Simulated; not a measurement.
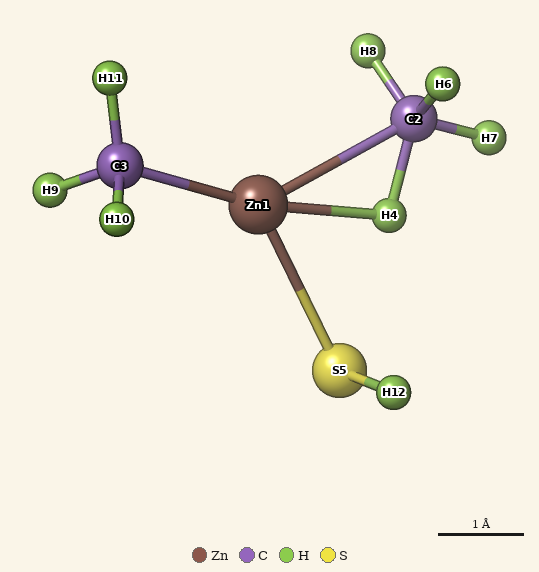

This is the input geometry for a relaxation of C$_{2}$H$_{8}$SZn (started from a transition state, displaced along its imaginary mode). The picture is a ball-and-stick view, seen at a tilt.

These are results of RKS PBE0-D4/def2-TZVP, not measurements.

Input
```yaml
crystal:
  periodic: [false, false, false]
  atoms:
    - {symbol: Zn, position_ang: [-0.336977, -0.253555, -0.152875]}
    - {symbol: C, position_ang: [0.876150, 1.271134, 0.940701]}
    - {symbol: C, position_ang: [-0.455715, -2.195172, -0.292064]}
    - {symbol: H, position_ang: [-0.008664, 1.451943, 0.167690]}
    - {symbol: S, position_ang: [-1.454400, 1.615842, -1.104033]}
    - {symbol: H, position_ang: [1.873010, 0.952231, 0.586159]}
    - {symbol: H, position_ang: [0.907819, 2.355576, 1.086561]}
    - {symbol: H, position_ang: [0.717333, 0.817516, 1.937069]}
    - {symbol: H, position_ang: [-1.476686, -2.466996, -0.014074]}
    - {symbol: H, position_ang: [-0.324067, -2.444182, -1.347825]}
    - {symbol: H, position_ang: [0.245243, -2.775530, 0.303577]}
    - {symbol: H, position_ang: [-0.562947, 1.671293, -2.110885]}
basis:
  gaussian: {orbitals: def2-TZVP}
hamiltonian: {xc: pbe0, dispersion: d4}
relax: {f_tol: 0.005, max_steps: 200}
```

Command:
```bash
dft run in.yaml --threads 8 --pin off --events-out ev --progress --plain --max-ram 19148MiB
```

**Predict the outcome.**

After 36 accepted moves (40 points after the start) the energy has fallen by 1.503 eV. Largest force component: 0.98 eV/Å at the start, 0.0039 eV/Å at the end. The line search rejected the trial steps at points 19, 21, 22, 33 of the run, counted from 0. The forces were under the threshold at step 15 (counted from 0), but the run went on from there. The atom that moves furthest after the best rigid fit is Zn1 (1.22 Å). By element the largest moves are Zn 1.22 Å, S 1.17 Å, H 1.07 Å, C 0.22 Å. Some distances before and after: H4–S5 1.932 → 3.487 Å, Zn1–H4 1.766 → 3.232 Å, Zn1–C2 2.234 → 3.490 Å, Zn1–S5 2.377 → 2.179 Å. Bonds break, among them: Zn1–C2 (2.23 → 3.49 Å), Zn1–H4 (1.77 → 3.23 Å). Among the angles between lasting bonds that change: C3–Zn1–S5 136.5° → 178.2°, H4–C2–H7 87.6° → 109.2°, H4–C2–H8 122.8° → 109.8°.

Final geometry:

```xyz
12

Zn   -0.9695   -0.4781   -1.1708
C     0.9124    1.3148    1.1575
C    -0.4673   -2.1107   -0.2625
H     0.0364    1.8655    0.8140
S    -1.5827    1.3261   -2.2269
H     1.5811    1.1205    0.3181
H     1.4400    1.9088    1.9032
H     0.6023    0.3699    1.6038
H    -1.0333   -2.2259    0.6643
H    -0.6574   -2.9809   -0.8939
H     0.5965   -2.0923   -0.0152
H    -0.4584    1.9824   -1.8916
```

After the run, drawn alike:

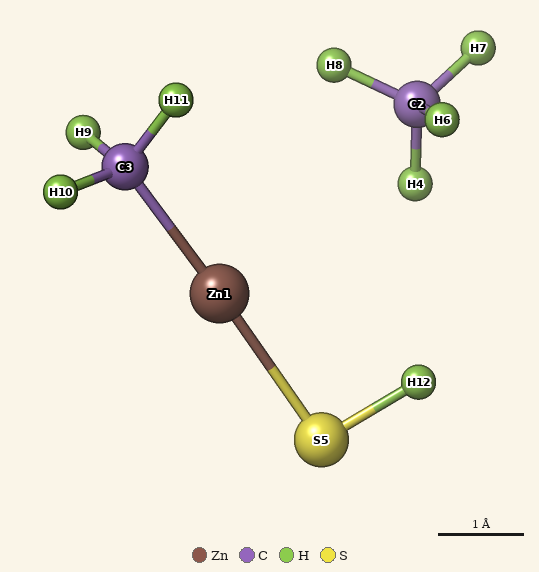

The PBE0-D4/def2-TZVP run behind this (12 atoms in its input) needed 85 s of wall time on 8 threads of Arm Neoverse V2. The host was shared with other jobs. The program was a development build.
